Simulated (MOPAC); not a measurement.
# AM1 run of C2HF2Si (SMILES [C]#C[SiH](F)F)

Aim: a geometry optimisation of C2HF2Si. 

The results are computed with MOPAC 23.2.5.

8 further runs of the same task are left out: 8 set aside as unsound or not needed.

## Step 1: Starting point

C2HF2Si: 6 atoms, total charge 0, spin state doublet. SMILES: `[C]#C[SiH](F)F`. All atoms were displaced at random from a relaxed shape. The run starts from this shape.

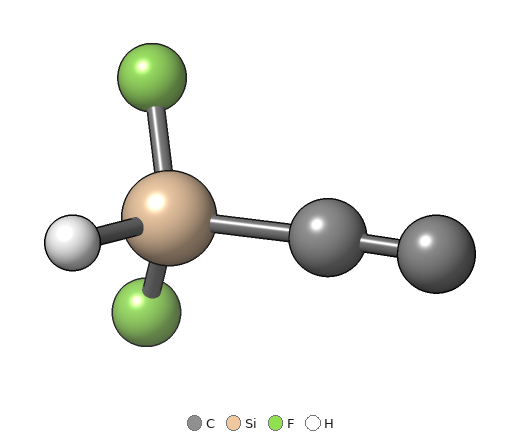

The structure, seen from a chosen angle (carbon grey, silicon light orange, fluorine green, hydrogen white).

## Step 2: A structure relaxation at AM1

Contents of job.mop:

```
AM1 DISP GRADIENTS DOUBLET GNORM=0.02 CYCLES=300 UHF BONDS EF AUX(PRECISION=6) THREADS=1
C2HF2Si, AM1
[C]#C[SiH](F)F
C      0.855569    -2.097937     1.065586
C      0.447253    -1.058085     0.525097
Si    -0.185309     0.451299    -0.215637
F     -1.481203     0.128087    -1.054787
F      0.908446     1.050484    -1.177543
H     -0.515289     1.470566     0.815707
```

The run is started by

```sh
$ mopac job.mop
```

job.out:

```text
MOPAC v23.2.5
AM1 CALCULATION RESULTS
[...]
 *  GNORM      - EXIT WHEN GRADIENT NORM DROPS BELOW 0.020
[...]
           Empirical Formula: C2 H Si F2  =     6 atoms
      MOLECULAR POINT GROUP   :   Cs
[...]
 CYCLE:     1 TIME:   0.008 TIME LEFT:  2.00D  GRAD.:   158.266 HEAT: -56.58265
[...]
 CYCLE:    36 TIME:   0.000 TIME LEFT:  2.00D  GRAD.:     0.043 HEAT: -62.60984
[...]
     SCF FIELD WAS ACHIEVED
[...]
                              SUM =        -62.60984 KCAL/MOL = FINAL HEAT OF FORMATION
          TOTAL ENERGY            =      -1322.74481 EV
          ELECTRONIC ENERGY       =      -2954.75853 EV
          CORE-CORE REPULSION     =       1632.01372 EV
          COSMO AREA              =        115.60 SQUARE ANGSTROMS
          COSMO VOLUME            =        102.09 CUBIC ANGSTROMS
          GRADIENT NORM           =          0.04266          =       0.01742 PER ATOM
          IONIZATION POTENTIAL    =         11.678145 EV
          ALPHA SOMO LUMO (EV)    =        -11.766  0.455
          BETA  SOMO LUMO (EV)    =        -11.678 -2.067
          NO. OF ALPHA ELECTRONS  =         14
          NO. OF BETA  ELECTRONS  =         13
          MOLECULAR WEIGHT        =         91.1122         POINT GROUP:  Cs
[...]
                             CARTESIAN COORDINATES
   1    C        0.840068814    -2.037453016     1.049315127
   2    C        0.427346049    -1.036413919     0.538320027
   3   Si       -0.165268678     0.406220702    -0.180857988
   4    F       -1.478415867     0.141574620    -1.081658954
   5    F        0.898995418     1.055841585    -1.206222843
   6    H       -0.469918856     1.343099558     0.883821835
           Empirical Formula: C2 H Si F2  =     6 atoms
      MOLECULAR POINT GROUP   :   Cs
[...]
              NET ATOMIC CHARGES AND DIPOLE CONTRIBUTIONS
  ATOM NO.   TYPE          CHARGE      No. of ELECS.   s-Pop       p-Pop
    1          C           0.116149        3.8839     1.36997     2.51389
    2          C          -0.629825        4.6298     1.37872     3.25111
    3         Si           1.772063        2.2279     0.68336     1.54457
    4          F          -0.471285        7.4713     1.88096     5.59033
    5          F          -0.471293        7.4713     1.88098     5.59032
    6          H          -0.315809        1.3158     1.31581
 DIPOLE           X         Y         Z       TOTAL
 POINT-CHG.    -0.206     0.708     1.256     1.457
 HYBRID         0.456    -1.148     0.274     1.265
 SUM            0.250    -0.440     1.530     1.612
[...]
                    (S**2)  =    0.890249
[...]
 * JOB ENDED NORMALLY *
[...]
```

Wall time 0.1 s (1 thread of AMD EPYC 7B13 (Zen 3), shared host).

The path in brief:

```csv
step,energy from the first frame kept (eV),largest force (eV/Å)
0,0.0000,3.9327
2,-0.1612,2.0049
4,-0.2429,0.4949
6,-0.2503,0.1824
8,-0.2575,0.1363
10,-0.2593,0.0766
12,-0.2610,0.0908
14,-0.2613,0.0128
16,-0.2613,0.0087
18,-0.2614,0.0046
20,-0.2614,0.0031
22,-0.2614,0.0018
24,-0.2614,0.0016
26,-0.2614,0.0012
28,-0.2614,0.0012
30,-0.2614,0.0012
32,-0.2614,0.0012
34,-0.2614,0.0012
35,-0.2614,0.0012
```

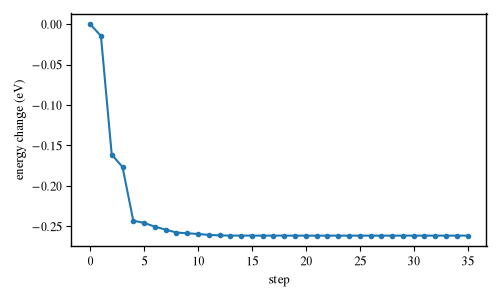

Energy along the run.

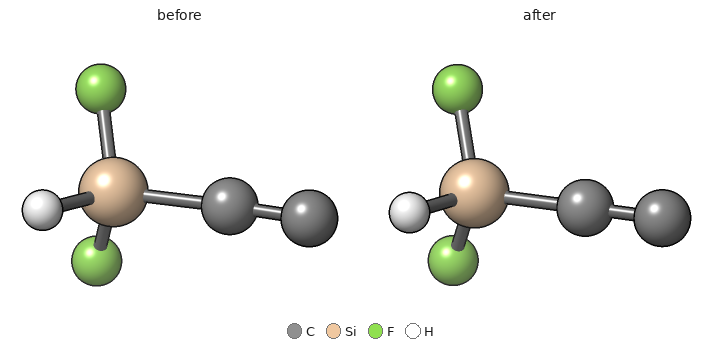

Before and after, at one scale.

After the run. Bond lengths: C1–C2 1.197 Å, C2–Si3 1.717 Å, Si3–F4 1.614 Å, Si3–F5 1.614 Å, Si3–H6 1.451 Å. Angles: C1–C2–Si3 179.5°, C2–Si3–F4 112.1°, C2–Si3–F5 112.1°, F4–Si3–F5 104.3°, C2–Si3–H6 107.9°, F4–Si3–H6 110.2°, F5–Si3–H6 110.2°.

## Step 3: What came out

At AM1:

| quantity | value |
| --- | --- |
| total energy at the end | -48.60998 Eh |
| dipole moment | 1.61 D |
| HOMO energy (over α and β) | -11.68 eV |
| LUMO energy (over α and β) | -2.07 eV |
| heat of formation | -62.6 kcal/mol |
| ⟨S²⟩ | 0.890 |

**Reading.** At the final geometry: Bond lengths: C1–C2 1.197 Å, C2–Si3 1.717 Å, Si3–F4 1.614 Å, Si3–F5 1.614 Å, Si3–H6 1.451 Å. Angles: C1–C2–Si3 179.5°, C2–Si3–F4 112.1°, C2–Si3–F5 112.1°, F4–Si3–F5 104.3°, C2–Si3–H6 107.9°, F4–Si3–H6 110.2°, F5–Si3–H6 110.2°. ⟨S²⟩ is 0.89 where a pure doublet has 0.75: the reference is spin-contaminated. The optimisation took 35 steps and changed the energy by -0.261 eV.
